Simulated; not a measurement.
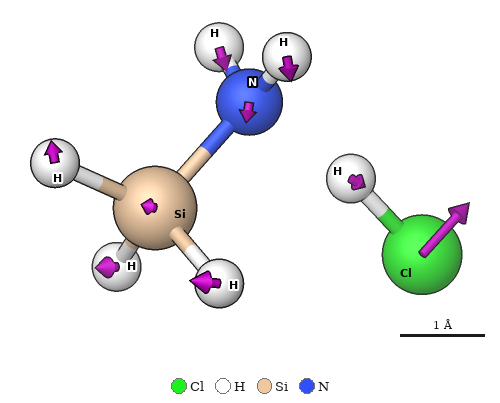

A relaxation of SiNH6Cl. The starting structure is drawn; purple arrows show the displacements, magnified 3 times. The two geometries are superimposed by the best rigid fit.

Style: ball-and-stick. Shown at a tilt.

Computed with an electronic-structure code, RKS PBE0-D4/def2-TZVP. Set-up: force threshold 0.005 eV/Å; at most 200 steps.

> Atoms of which element are displaced furthest, and by how much?

Chlorine: up to 0.30 Å, against 0.14 Å for hydrogen.

> Describe the change and its energy.

Over 8 geometry steps the energy falls by 4.21 kJ/mol. The largest force component goes from 0.58 to 0.00096 eV/Å. The Cl atom moves most after the best rigid fit: 0.30 Å. Largest moves by element: Cl 0.30 Å, H 0.14 Å, N 0.09 Å, Si 0.07 Å. Among the contacts that change: N–Si 1.784 → 1.752 Å, Cl–H 1.361 → 1.334 Å, H–Si 1.508 → 1.489 Å, H–N 1.027 → 1.012 Å. The run took 13 s on 4 threads of Arm Neoverse V1 (shared host).
